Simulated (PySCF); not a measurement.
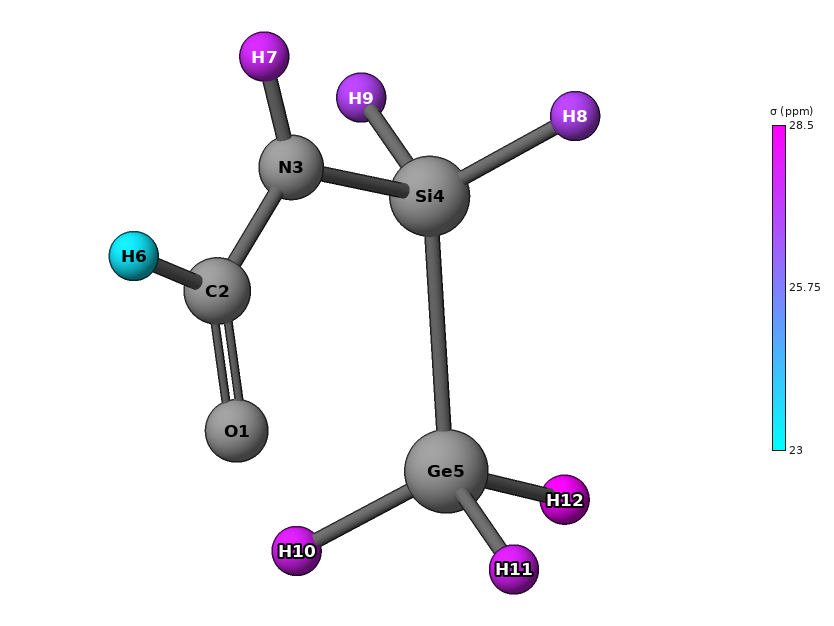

Atoms are coloured by their isotropic NMR shieldings (H only, the others grey). Geometry: an end point of a reaction path computed with GFN2-xTB. Method: GIAO PBE0/pcSseg-1 NMR shielding, non-relativistic, gas phase (PySCF 2.14.0).

**Which H atom is the most shielded (lowest chemical shift)?**

H12 (28.38 ppm).

**Which H atom is the least shielded (highest chemical shift)?**

H6 (23.44 ppm).

**How wide is the range of H shifts?**

4.94 ppm.

Give the isotropic NMR shieldings of the H atoms atom by atom.

```json
{"atom": "H6", "σ (ppm)": "23.44"}
{"atom": "H7", "σ (ppm)": "27.57"}
{"atom": "H8", "σ (ppm)": "27.01"}
{"atom": "H9", "σ (ppm)": "27.01"}
{"atom": "H10", "σ (ppm)": "27.79"}
{"atom": "H11", "σ (ppm)": "27.79"}
{"atom": "H12", "σ (ppm)": "28.38"}
```

The PBE0/pcSseg-1 NMR shielding run behind this (12 atoms in its input) took 12 s of wall time on one thread of Arm Neoverse V2, with a peak memory of 0.74 GiB. The host was shared with other jobs.
